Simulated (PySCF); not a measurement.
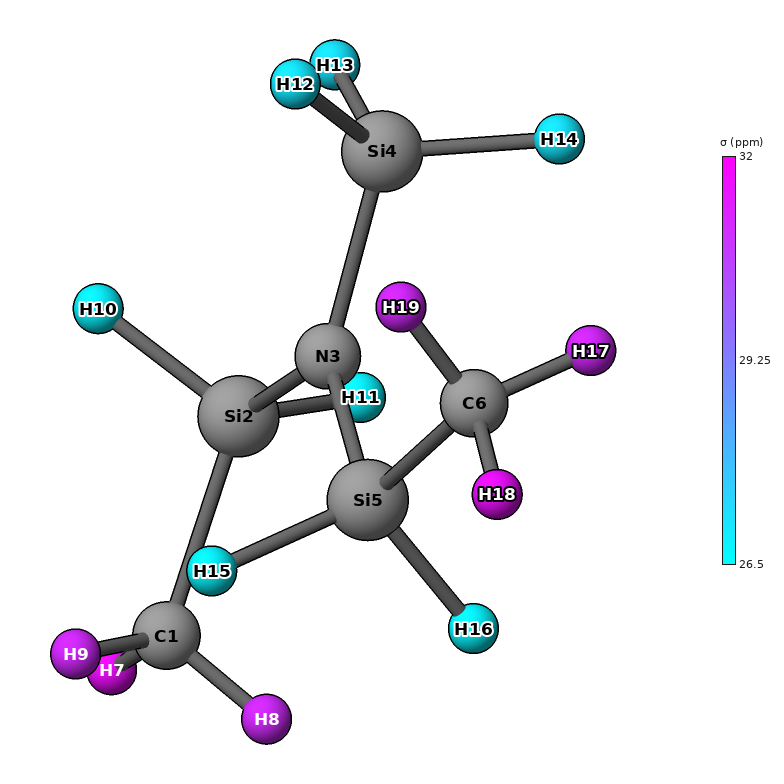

Atoms are coloured by their isotropic NMR shieldings (H only, the others grey). The computed structure is the end point of a GFN2-xTB optimisation. No frequency run is at hand to confirm it as a minimum. Method: GIAO PBE0/pcSseg-1 NMR shielding, non-relativistic, gas phase (PySCF 2.14.0).

**Which H atom is the most shielded (lowest chemical shift)?**

H7 (31.65 ppm).

**Which H atom is the least shielded (highest chemical shift)?**

H16 (26.70 ppm).

**How wide is the range of H shifts?**

4.95 ppm.

List the isotropic NMR shieldings of the H atoms.

```csv
atom,σ (ppm)
H7,31.65
H8,31.04
H9,31.05
H10,26.76
H11,26.74
H12,26.98
H13,27.06
H14,27.00
H15,26.73
H16,26.70
H17,31.09
H18,31.63
H19,31.10
```

The geometry is semi-empirical. Around Si such bond lengths and angles can be off by a tenth of an ångström or more and by several degrees, and values that hang on the shape move with them.

Timing: the PBE0/pcSseg-1 NMR shielding run behind this (19 atoms in its input) needed 30 s on one thread (processor not recorded).
